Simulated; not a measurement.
**Simulated STM of 1T-HfO2 on Al(111)**

Aim: Tersoff-Hamann images and vacuum spectra of 1T-HfO2 on Al(111).

Calculated with an electronic-structure code; plane-wave DFT, PBE-D3(BJ), built-in PAW, in the first sound run; inputs show where later runs differ.

## 1. Starting point

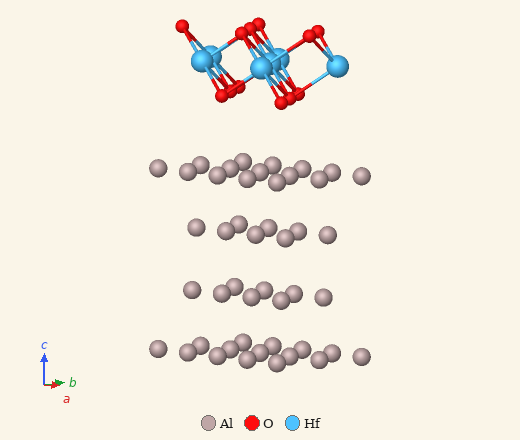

The starting structure, seen from the side, with the c axis up (aluminium light grey, oxygen red, hafnium blue). 2×1×1 cells are drawn. Some periodic images of atoms are drawn too.

The cell holds 25 atoms: 16 Al, 6 O and 3 Hf. Its edges and angles: a = 5.612 Å, b = 5.612 Å, c = 29.533 Å, α = 90.0°, β = 90.0°, γ = 120.0°. Vacuum lies along c.

## 2. Relaxation

The structure is relaxed first, because levels and dipoles at a surface follow the positions of the outer atoms.

input.yaml reads:

```yaml
crystal:
  lattice:
    - [5.6118446165, 0.0, 0.0]
    - [-2.8059223083, 4.86, 0.0]
    - [0.0, 0.0, 29.5333966465]
  atoms:
    - { symbol: Al, position: [0.0, 0.0, 0.2878097667] }
    - { symbol: Al, position: [0.0, 0.5, 0.2878097667] }
    - { symbol: Al, position: [0.5, 0.0, 0.2878097667] }
    - { symbol: Al, position: [0.5, 0.5, 0.2878097667] }
    - { symbol: Al, position: [0.33333333, 0.16666667, 0.366983477] }
    - { symbol: Al, position: [0.33333333, 0.66666667, 0.366983477] }
    - { symbol: Al, position: [0.83333333, 0.16666667, 0.366983477] }
    - { symbol: Al, position: [0.83333333, 0.66666667, 0.366983477] }
    - { symbol: Al, position: [0.16666667, 0.33333333, 0.4461571873] }
    - { symbol: Al, position: [0.16666667, 0.83333333, 0.4461571873] }
    - { symbol: Al, position: [0.66666667, 0.33333333, 0.4461571873] }
    - { symbol: Al, position: [0.66666667, 0.83333333, 0.4461571873] }
    - { symbol: Al, position: [0.0, 0.0, 0.5253308976] }
    - { symbol: Al, position: [0.0, 0.5, 0.5253308976] }
    - { symbol: Al, position: [0.5, 0.0, 0.5253308976] }
    - { symbol: Al, position: [0.5, 0.5, 0.5253308976] }
    - { symbol: O, position: [0.5, 0.5, 0.6269108153] }
    - { symbol: O, position: [0.83333333, 0.16666667, 0.6269108153] }
    - { symbol: O, position: [0.16666667, 0.83333334, 0.6269108153] }
    - { symbol: Hf, position: [0.5, 0.16666667, 0.6695505243] }
    - { symbol: Hf, position: [0.83333333, 0.83333334, 0.6695505243] }
    - { symbol: Hf, position: [0.16666667, 0.5, 0.6695505243] }
    - { symbol: O, position: [0.5, 0.83333334, 0.7121902333] }
    - { symbol: O, position: [0.83333333, 0.5, 0.7121902333] }
    - { symbol: O, position: [0.16666667, 0.16666667, 0.7121902333] }
kpoints:
  mp_grid: { grid: [6, 6, 1] }
hamiltonian:
  xc: pbe
  dispersion: d3bj
scf:
  occupations: { method: fermi_dirac, width: 0.1 }
  convergence: { dr2_threshold: 1.0e-08 }
efield:
  axis: 3
  dipole_correction: true
  ramp_position: 0.97
  ramp_width: 0.06
relax:
  f_tol: 0.015
  max_steps: 90
  constraints: [{ sites: [0, 1, 2, 3, 4, 5, 6, 7] }]
output:
  write_potential: true
  write_density: true
  volumetric_format: npy
```

On the command line:

```
$ dft run input.yaml --threads 4 --pin off --max-ram 6144MiB --backend cpu --events-out ev --progress --plain --runs-dir out
```

Numbers of over 12 decimals in the logs are rounded to 6 here.

The program printed:

```text
Engine: dft, aarch64-unknown-linux-gnu
Pseudopotentials: kind: paw
Pseudopotential: Al, paw, valence charge 3, recommended cutoff 420 eV (normal), Al.paw
Pseudopotential: O, paw, valence charge 6, recommended cutoff 420 eV (normal), O.paw
Pseudopotential: Hf, paw, valence charge 26, recommended cutoff 420 eV (normal), Hf.paw
Functional definition: PBE
  parameter kappa = 0.804
  parameter beta = 0.066725
  exchange = pbe_x(kappa = kappa, mu = beta*pi^2/3)
  correlation = pbe_c(beta = beta)
Crystal: 25 atoms, lattice volume = 805.481 Å³
Basis set: ecut = 420 eV, 15771 PW (Γ), exchange–correlation on 80×80×400 points (8 copies of the dense FFT grid, shifted against one another)
Bands: 106, of which v1, the nominal top of the filled ones, is band 81 counted from 1 (80 counted from 0)
Symmetry: 3 space group operations
Space group: P3 (ITA 143), of the structure as read, at distance tolerance 9.3e-5 Å
k-points: 8 of 36 (time reversal used)
Non-local potential: Al, projectors of the file, l = 0: 2, l = 1: 2, l = 2: 1
Non-local potential: O, projectors of the file, l = 0: 2, l = 1: 2, l = 2: 1
Non-local potential: Hf, projectors of the file, l = 0: 3, l = 1: 2, l = 2: 2, l = 3: 3
PAW form: soft (Blöchl's): semilocal exchange-correlation on the pseudo side does not see the compensation charge
PAW one-centre angular grid: Al, 110 points (default); XC on 64 Gauss nodes
PAW one-centre angular grid: O, 110 points (default); XC on 64 Gauss nodes
PAW one-centre angular grid: Hf, 590 points (default); XC on 64 Gauss nodes
Initial density: superposition of atomic densities (neutral atoms: chi_scale 0, normalization atom), corrected by the library's trained network
Initial wavefunctions: pseudopotential atomic-orbital guess
Functional: x = pbe(κ = 0.804, μ = 0.219515), c = pbe(β = 0.066725)
SCF iter   1: F=—  HF=-59182.634490 eV  |F-HF|=—  |Δ(HF+E_count)|=         —  Δρ=3.66e-3  dr2=2.40e0  ethr=1.77e-3  p=-0.371 e·Å  D=-8.34e-2 V/Å  ΔV_dip=2.46 eV  dr2_dipole=1.10e0  V_vac-E_F(+/−)=6.38/3.92 eV  ⟨swp⟩=8.6  Hψ=4252  notcnv=0  defer=2
efield: sawtooth ramp at fractional position 0.9700 (set: `efield.ramp_position`, or a place that a band, a saddle search or an elastic batch's reference lends), width 0.0600; the density the first Hamiltonian is built on has a dipole p = -0.371 e·Å; the dipole correction subtracts the counter field D = -8.34e-2 V/Å, which shifts the + side's vacuum level by +2.46 eV against the − side's; the planar-averaged density in the ramp window peaks in size at 1.2e-5 e/Å³
preconditioner: auto → LDOS  [metal: Δε(μ)=0.019 eV  Ē_g=10.508 eV  σ=0.100 eV  W_gap=0.05  n_scr=108 (ndim 8)  ℏωp=15.4 eV  f_vac=0.462  D(μ)=7.45/eV (n_scr^D=18)  β→1.0]
SCF iter   2: F=—  HF=-59183.164766 eV  |F-HF|=—  |Δ(HF+E_count)|=   5.30e-1  Δρ=1.16e-2  dr2=3.95e1  ethr=1.48e-3  p=-0.089 e·Å  D=-1.99e-2 V/Å  ΔV_dip=0.59 eV  dr2_dipole=2.43e1  V_vac-E_F(+/−)=4.86/4.27 eV  ⟨swp⟩=3.8  Hψ=1347  notcnv=0  defer=21  recentre
SCF iter   3: F=—  HF=-59182.561347 eV  |F-HF|=—  |Δ(HF+E_count)|=   6.03e-1  Δρ=2.11e-3  dr2=1.65e0  ethr=1.48e-3  p=-0.332 e·Å  D=-7.47e-2 V/Å  ΔV_dip=2.21 eV  dr2_dipole=8.19e-1  V_vac-E_F(+/−)=6.16/3.95 eV  ⟨swp⟩=3.5  Hψ=1172  notcnv=0  defer=6
SCF iter   4: F=—  HF=-59182.502519 eV  |F-HF|=—  |Δ(HF+E_count)|=   5.88e-2  Δρ=2.62e-3  dr2=4.93e-1  ethr=1.02e-3  p=-0.291 e·Å  D=-6.55e-2 V/Å  ΔV_dip=1.93 eV  dr2_dipole=2.60e-1  V_vac-E_F(+/−)=5.93/3.99 eV  ⟨swp⟩=1.2  Hψ=978  notcnv=0  defer=10
SCF iter   5: F=—  HF=-59182.476573 eV  |F-HF|=—  |Δ(HF+E_count)|=   2.59e-2  Δρ=7.72e-4  dr2=4.76e-3  ethr=3.04e-4  p=-0.251 e·Å  D=-5.65e-2 V/Å  ΔV_dip=1.67 eV  dr2_dipole=4.34e-4  V_vac-E_F(+/−)=5.70/4.03 eV  ⟨swp⟩=1.9  Hψ=841  notcnv=0  defer=10
SCF iter   6: F=—  HF=-59182.477384 eV  |F-HF|=—  |Δ(HF+E_count)|=   8.11e-4  Δρ=3.13e-4  dr2=3.30e-3  ethr=2.94e-6  p=-0.251 e·Å  D=-5.63e-2 V/Å  ΔV_dip=1.66 eV  dr2_dipole=1.63e-3  V_vac-E_F(+/−)=5.70/4.04 eV  ⟨swp⟩=2.4  Hψ=1599  notcnv=0  defer=12
SCF iter   7: F=—  HF=-59182.477363 eV  |F-HF|=—  |Δ(HF+E_count)|=   2.17e-5  Δρ=6.72e-5  dr2=7.97e-4  ethr=2.04e-6  p=-0.255 e·Å  D=-5.72e-2 V/Å  ΔV_dip=1.69 eV  dr2_dipole=3.78e-4  V_vac-E_F(+/−)=5.72/4.03 eV  ⟨swp⟩=2.0  Hψ=969  notcnv=0  defer=12
SCF iter   8: F=—  HF=-59182.477384 eV  |F-HF|=—  |Δ(HF+E_count)|=   2.17e-5  Δρ=4.17e-5  dr2=5.79e-5  ethr=4.92e-7  p=-0.253 e·Å  D=-5.69e-2 V/Å  ΔV_dip=1.68 eV  dr2_dipole=3.69e-5  V_vac-E_F(+/−)=5.72/4.04 eV  ⟨swp⟩=1.6  Hψ=931  notcnv=0  defer=12
SCF iter   9: F=—  HF=-59182.477424 eV  |F-HF|=—  |Δ(HF+E_count)|=   3.94e-5  Δρ=2.81e-5  dr2=1.28e-4  ethr=3.58e-8  p=-0.253 e·Å  D=-5.69e-2 V/Å  ΔV_dip=1.68 eV  dr2_dipole=7.91e-5  V_vac-E_F(+/−)=5.72/4.04 eV  ⟨swp⟩=2.0  Hψ=1414  notcnv=0  defer=12
SCF iter  10: F=—  HF=-59182.477437 eV  |F-HF|=—  |Δ(HF+E_count)|=   1.27e-5  Δρ=1.54e-5  dr2=7.23e-5  ethr=3.58e-8  p=-0.253 e·Å  D=-5.69e-2 V/Å  ΔV_dip=1.68 eV  dr2_dipole=4.42e-5  V_vac-E_F(+/−)=5.72/4.04 eV  ⟨swp⟩=1.0  Hψ=833  notcnv=0  defer=12
SCF iter  11: F=—  HF=-59182.477415 eV  |F-HF|=—  |Δ(HF+E_count)|=   2.15e-5  Δρ=6.20e-6  dr2=7.76e-7  ethr=3.58e-8  p=-0.254 e·Å  D=-5.70e-2 V/Å  ΔV_dip=1.68 eV  dr2_dipole=2.71e-7  V_vac-E_F(+/−)=5.72/4.04 eV  ⟨swp⟩=1.0  Hψ=833  notcnv=0  defer=12
SCF iter  12: F=—  HF=-59182.477287 eV  |F-HF|=—  |Δ(HF+E_count)|=   1.29e-4  Δρ=3.36e-6  dr2=2.16e-7  ethr=4.79e-10  p=-0.254 e·Å  D=-5.70e-2 V/Å  ΔV_dip=1.68 eV  dr2_dipole=7.15e-8  V_vac-E_F(+/−)=5.72/4.04 eV  ⟨swp⟩=2.1  Hψ=1255  notcnv=0  defer=12
SCF iter  13: F=—  HF=-59182.477287 eV  |F-HF|=—  |Δ(HF+E_count)|=   5.20e-9  Δρ=1.25e-6  dr2=1.41e-8  ethr=1.33e-10  p=-0.254 e·Å  D=-5.70e-2 V/Å  ΔV_dip=1.68 eV  dr2_dipole=1.57e-9  V_vac-E_F(+/−)=5.72/4.04 eV  ⟨swp⟩=2.0  Hψ=1218  notcnv=0  defer=12
SCF iter  14: F=-59182.477287 eV  HF=-59182.477287 eV  |F-HF|=6.18e-10  |Δ(HF+E_count)|=   1.26e-9  Δρ=3.36e-7  dr2=8.46e-10  ethr=6.17e-12  p=-0.254 e·Å  D=-5.70e-2 V/Å  ΔV_dip=1.68 eV  dr2_dipole=9.48e-11  V_vac-E_F(+/−)=5.72/4.04 eV  ⟨swp⟩=9.9  Hψ=6050  notcnv=0
SCF 1 converged in 14 iterations: F = -59182.477287 eV  dr2 = 8.46e-10
  greatest PAW one-centre occupation: 0.999 electrons in one spin orbital (limit 2), on the Hf atom at site 20 (counted from 0), in its partial waves of l = 0
relax step   1: F+E_penalty+E_count = -59182.47728656 eV  Δ(F+E_penalty+E_count) = +0.000e0 eV  max|allowed force component| = 4.022e0 eV/Å  Δτ_max = 0.0000 Å  (14 SCF iters, accepted)
Initial density: handed on by an earlier stage of this run
Initial wavefunctions: those handed on with the density
[...]
SCF iter   2: F=—  HF=-59185.945805 eV  |F-HF|=—  |Δ(HF+E_count)|=   1.16e-4  Δρ=3.27e-4  dr2=2.04e-3  ethr=7.72e-7  p=0.036 e·Å  D=8.06e-3 V/Å  ΔV_dip=-0.24 eV  dr2_dipole=1.36e-4  V_vac-E_F(+/−)=3.81/4.05 eV  ⟨swp⟩=2.8  Hψ=1689  notcnv=0  defer=8
SCF iter   3: F=—  HF=-59185.945549 eV  |F-HF|=—  |Δ(HF+E_count)|=   2.57e-4  Δρ=2.84e-4  dr2=1.03e-3  ethr=7.72e-7  p=0.026 e·Å  D=5.84e-3 V/Å  ΔV_dip=-0.17 eV  dr2_dipole=5.49e-5  V_vac-E_F(+/−)=3.87/4.05 eV  ⟨swp⟩=2.9  Hψ=1541  notcnv=0  defer=8
SCF iter   4: F=—  HF=-59185.945382 eV  |F-HF|=—  |Δ(HF+E_count)|=   1.66e-4  Δρ=6.46e-5  dr2=7.72e-5  ethr=6.33e-7  p=0.028 e·Å  D=6.20e-3 V/Å  ΔV_dip=-0.18 eV  dr2_dipole=7.73e-6  V_vac-E_F(+/−)=3.86/4.05 eV  ⟨swp⟩=2.0  Hψ=971  notcnv=0  defer=8
SCF iter   5: F=—  HF=-59185.945241 eV  |F-HF|=—  |Δ(HF+E_count)|=   1.41e-4  Δρ=2.26e-5  dr2=4.99e-6  ethr=4.76e-8  p=0.029 e·Å  D=6.45e-3 V/Å  ΔV_dip=-0.19 eV  dr2_dipole=6.48e-7  V_vac-E_F(+/−)=3.85/4.05 eV  ⟨swp⟩=2.2  Hψ=1232  notcnv=0  defer=8
SCF iter   6: F=—  HF=-59185.945098 eV  |F-HF|=—  |Δ(HF+E_count)|=   1.43e-4  Δρ=4.78e-6  dr2=3.95e-7  ethr=3.08e-9  p=0.029 e·Å  D=6.47e-3 V/Å  ΔV_dip=-0.19 eV  dr2_dipole=1.61e-7  V_vac-E_F(+/−)=3.85/4.05 eV  ⟨swp⟩=2.8  Hψ=1396  notcnv=0  defer=8
SCF iter   7: F=—  HF=-59185.945098 eV  |F-HF|=—  |Δ(HF+E_count)|=   3.04e-8  Δρ=2.32e-6  dr2=8.74e-8  ethr=2.44e-10  p=0.029 e·Å  D=6.49e-3 V/Å  ΔV_dip=-0.19 eV  dr2_dipole=3.07e-8  V_vac-E_F(+/−)=3.85/4.05 eV  ⟨swp⟩=2.0  Hψ=1374  notcnv=0  defer=8
SCF iter   8: F=-59185.945098 eV  HF=-59185.945098 eV  |F-HF|=2.80e-9  |Δ(HF+E_count)|=   8.26e-9  Δρ=4.54e-7  dr2=8.82e-9  ethr=6.17e-12  p=0.029 e·Å  D=6.49e-3 V/Å  ΔV_dip=-0.19 eV  dr2_dipole=1.07e-9  V_vac-E_F(+/−)=3.85/4.05 eV  ⟨swp⟩=8.6  Hψ=6634  notcnv=0
SCF 7 converged in 8 iterations: F = -59185.945098 eV  dr2 = 8.82e-9
relax step   7: F+E_penalty+E_count = -59185.94509827 eV  Δ(F+E_penalty+E_count) = -4.668e-5 eV  max|allowed force component| = 9.743e-3 eV/Å  Δτ_max = 0.0073 Å  (8 SCF iters, accepted)
NSCF: frozen V_eff on 8 k-points
the band table was solved once a step of the walk had ended and its energy, with any forces and stress, was formed, with the checks that follow a solve (4419 applications of the Hamiltonian). They found nothing against the state; the energy, forces and stress were not computed again (output.eigenvalues in the input reference)
WARN: The output density's exchange-correlation potential varies sharply where the density is thin. Do not read a vacuum level from v_tot or v_xc, or from such a field of the output density. On a cell that repeats whose density bears no net charge and no dipole along the vacuum's axis use v_es (v_loc + v_h of the components); under efield.dipole_correction with no amplitude use v_es + v_field, which holds any externa [...]
SCF converged after 8 iterations
Free energy (F): -59185.945098 eV
Harris-Foulkes:  -59185.945098 eV  (|F-HF|=2.80e-9)
Internal energy: -59185.698732 eV  (E = F + TS)
E sigma→0 (E₀):  -59185.821915 eV
Entropy (-TS):   -0.246367 eV (-9.855 meV/atom)
Fermi energy:    2.768958 eV
Dipole field:    D = 0.006516 V/Å  (p = 0.029006 e·Å, saw-weighted, corrected)
Work function:   Φ+ = 3.8535 eV   Φ− = 4.0460 eV
Levels:          The Fermi level and band energies are counted from a zero that moves with the ramp; work functions are not
--- Per-component energies (eV) ---
  E_band       = -1771.902717
  E_kinetic    = 2672.766458
  E_local      = -196525.107559  (includes V_loc(G=0)·N_el)
  E_nonlocal   = -3272.948897
  E_hartree    = 96587.855508
  E_xc         = -1973.864201
  E_vxc        = -1820.198933  (∫ρ·V_xc dr)
  E_paw        = -29208.159417  (= ΣΔE_a)
  E_vpaw       = 4000.499232  (= ΣTr[D̂ρ^β])
  E_aug_tail   = 0.014734  (compensation charges beyond the density's cutoff)
  E_efield     = 0.000095  (sawtooth field / dipole correction)
  E_vefield    = -2.684223  (∫n·V_field dr)
  E_ewald      = 72539.626768
  E_disp       = -5.882220  (pairwise vdW)
  E_smearing   = -0.246367  (= −TS)
  E_closure    = 0.000000  (closes the sum)
  Σ components = -59185.945098   (vs F -59185.945098, Δ=0.00e0)
--- Forces (eV/Å), atoms counted from 1 ---
  atom   1  Al    -0.00081533     0.00015114     0.00452505
  atom   2  Al     0.00027677    -0.00078167     0.00452505
  atom   3  Al     0.00053856     0.00063053     0.00452505
  atom   4  Al    -0.00000000    -0.00000000     0.00796314
  atom   5  Al    -0.00149519    -0.00329806    -0.01268884
  atom   6  Al    -0.00210861     0.00294390    -0.01268884
  atom   7  Al    -0.00000000    -0.00000000     0.01339719
  atom   8  Al     0.00360380     0.00035416    -0.01268884
  atom   9  Al    -0.00061061    -0.00045109     0.00138695
  atom  10  Al     0.00000000     0.00000000     0.00166266
  atom  11  Al     0.00069596    -0.00030326     0.00138695
  atom  12  Al    -0.00008535     0.00075435     0.00138695
  atom  13  Al    -0.00010866    -0.00003403    -0.00176248
  atom  14  Al     0.00008380    -0.00007709    -0.00176248
  atom  15  Al     0.00002486     0.00011112    -0.00176248
  atom  16  Al     0.00000000     0.00000000     0.00065806
  atom  17  O      0.00000000     0.00000000    -0.00974259
  atom  18  O      0.00000000     0.00000000     0.00118903
  atom  19  O      0.00000000    -0.00000000     0.00150993
  atom  20  Hf     0.00027599    -0.00074215     0.00348483
  atom  21  Hf     0.00050472     0.00061009     0.00348483
  atom  22  Hf    -0.00078071     0.00013206     0.00348483
  atom  23  O      0.00107326    -0.00203111    -0.00047100
  atom  24  O     -0.00229562     0.00008609    -0.00047100
  atom  25  O      0.00122236     0.00194502    -0.00047100
  max |Σ_I F_I| component: 6.09e-5 eV/Å
--- Band table (eV; the first three rows and the last of 8) ---
  k-point 0: bands = [... 77 lower, 0.8276, 0.8276, 0.8484, 2.2263, 2.6839, 2.6839, 2.7690, 2.8249, ... 21 higher]
  k-point 1: bands = [... 77 lower, 1.4034, 1.5953, 1.6164, 2.0690, 2.1133, 2.3873, 2.6568, 3.2527, ... 21 higher]
  k-point 2: bands = [... 77 lower, 1.8488, 1.8726, 2.4897, 2.8442, 3.0747, 3.0937, 3.4769, 3.5514, ... 21 higher]
  k-point 7: bands = [... 77 lower, 1.1714, 2.1127, 2.1198, 3.3085, 3.6153, 3.6284, 3.6336, 4.0061, ... 21 higher]
--- Relaxed structure (7 steps of the walk, 7 accepted, 0 SCFs on fresh bases) ---
  F+E_penalty+E_count = -59185.94509827 eV   max|allowed force component| = 9.743e-3 eV/Å
  atoms:
    - { symbol: Al, position: [0, -2.294460942098349e-17, 0.2878097667] }
    - { symbol: Al, position: [0.0, 0.500000, 0.2878097667] }
    - { symbol: Al, position: [0.5, -2.2944609420579587e-17, 0.2878097667] }
    - { symbol: Al, position: [0.5, 0.5, 0.2878097667] }
    - { symbol: Al, position: [0.333333, 0.166667, 0.366983] }
    - { symbol: Al, position: [0.333333, 0.666667, 0.366983] }
    - { symbol: Al, position: [0.833333, 0.166667, 0.366983] }
    - { symbol: Al, position: [0.833333, 0.666667, 0.366983] }
    - { symbol: Al, position: [0.167689, 0.333728, 0.444400] }
    - { symbol: Al, position: [0.166667, 0.833333, 0.444380] }
    - { symbol: Al, position: [0.666272, 0.333961, 0.444400] }
    - { symbol: Al, position: [0.666039, 0.832311, 0.444400] }
    - { symbol: Al, position: [-0.00026763, -2.0351543490297528e-5, 0.522873] }
    - { symbol: Al, position: [2.0351543490199075e-5, 0.499753, 0.522873] }
    - { symbol: Al, position: [0.500247, 0.00026763, 0.522873] }
    - { symbol: Al, position: [0.5, 0.5, 0.524937] }
    - { symbol: O, position: [0.5, 0.5, 0.628963] }
    - { symbol: O, position: [0.833333, 0.166667, 0.629342] }
    - { symbol: O, position: [0.166667, 0.833333, 0.629342] }
    - { symbol: Hf, position: [0.499981, 0.166527, 0.662070] }
    - { symbol: Hf, position: [0.833473, 0.833454, 0.662070] }
    - { symbol: Hf, position: [0.166546, 0.500019, 0.662070] }
    - { symbol: O, position: [0.499985, 0.833046, 0.695037] }
    - { symbol: O, position: [0.833061, 0.500015, 0.695037] }
    - { symbol: O, position: [0.166954, 0.166939, 0.695037] }
```

It took 3.3 min on 4 threads of Arm Neoverse V1, shared host; peak memory 2 GiB.

[end of part 1 of 3]

[Logs are printed without paths, hosts, clocks, repeated set-up lines and the standing remarks that a program may print on its own settings, such as how far it seeks lower states.]

[Hosts, paths, dates, database ids (printed as entryN), source tags and the programs' standing remarks are cut or masked in the printed files.]
